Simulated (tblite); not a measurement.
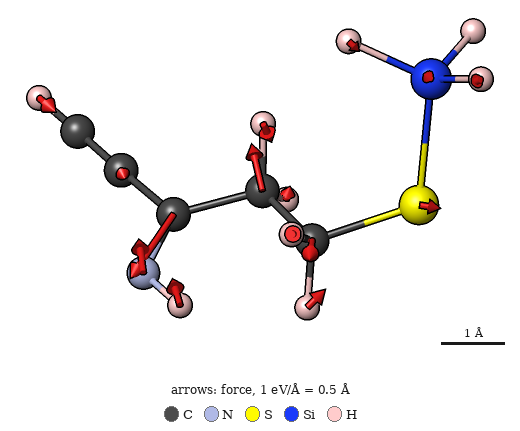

Starting geometry of C$_{5}$H$_{9}$NSSi with the computed forces as red arrows. A ball-and-stick model, seen at a tilt.

The calculation used GFN2-xTB geometry optimisation, gas phase in tblite. 

**What follows when this structure is relaxed?**

It isn't relaxed: the largest force vector, on a C atom, is 2.88 eV/Å. The final displacements have little in common with the starting forces (cosine between the two patterns 0.14). The atom that moves furthest after the best rigid fit is an H atom (1.24 Å). Largest moves by element: H 1.24 Å, C 0.21 Å, N 0.17 Å, Si 0.14 Å, S 0.12 Å. Among the contacts that change: C–N 1.299 → 1.260 Å, H–Si 1.488 → 1.449 Å, C–C 1.484 → 1.518 Å, S–Si 2.175 → 2.143 Å. Among the angles between lasting bonds that change: C–S–Si 111.8° → 102.0°, S–C–H 111.6° → 104.5°, N–C–C 121.9° → 128.7°. Among other motions, groups turn about S–Si by about 50°. Over 172 geometry steps the energy falls by 11.5 kcal/mol.

Timing: the GFN2-xTB geometry optimisation behind this (17 atoms in its input) took 1.4 s of wall time on one thread of Intel Xeon Platinum 8488C, with a peak memory of 0.18 GiB. The host was shared with other jobs, which can slow a run.
